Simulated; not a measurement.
# Electron bands of 2H-ZrCl₂ monolayer in an electric field

2H-ZrCl₂ monolayer; a = 3.376 Å in the plane. A PBE calculation by the program (a plane-wave cutoff of 420 eV and 18 × 18 × 1 k-points). The field stands at right angles to the layer. Each panel has its zero at its own valence-band top.

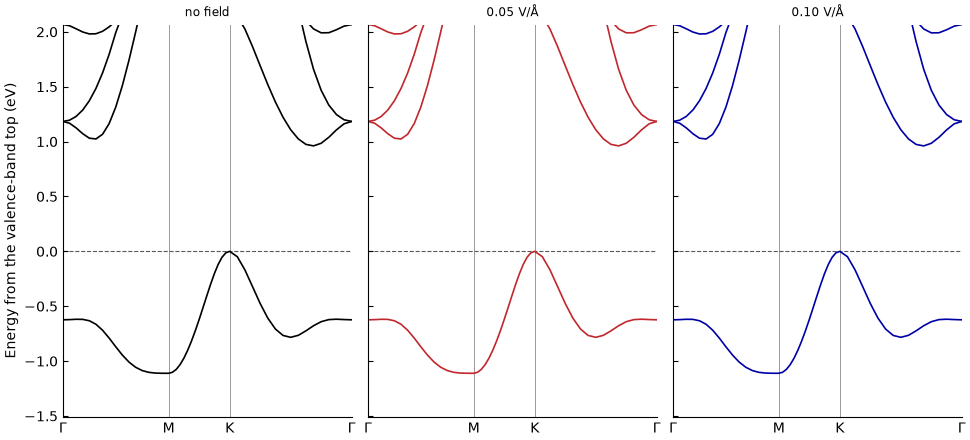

| field | gap on the path (eV) | smallest vertical gap (eV) | valence top | conduction bottom |
| --- | --- | --- | --- | --- |
| no field | 0.96 | 1.63 | K | between Γ and K (about 31 % of the way from Γ) |
| 0.05 V/Å | 0.96 | 1.63 | K | between Γ and K (about 31 % of the way from Γ) |
| 0.10 V/Å | 0.96 | 1.63 | K | between Γ and K (about 31 % of the way from Γ) |

The gap on this path changes by less than 0.01 eV. Gaps from PBE tend to fall short of measured ones, often by a third or more.

What the underlying runs cost (PBE-D3(BJ), ZrCl2, 3 atoms, k-mesh 18×18×1, cutoff 420 eV):

| run | hardware | wall time |
| --- | --- | --- |
| SCF, bands and DOS | 2 threads of Arm Neoverse V2, shared host | 17 s |
| SCF and bands | 2 threads of Arm Neoverse V2, shared host | 12 s |
| SCF and bands (altered settings) | 2 threads of Arm Neoverse V2, overloaded host | 24 s |
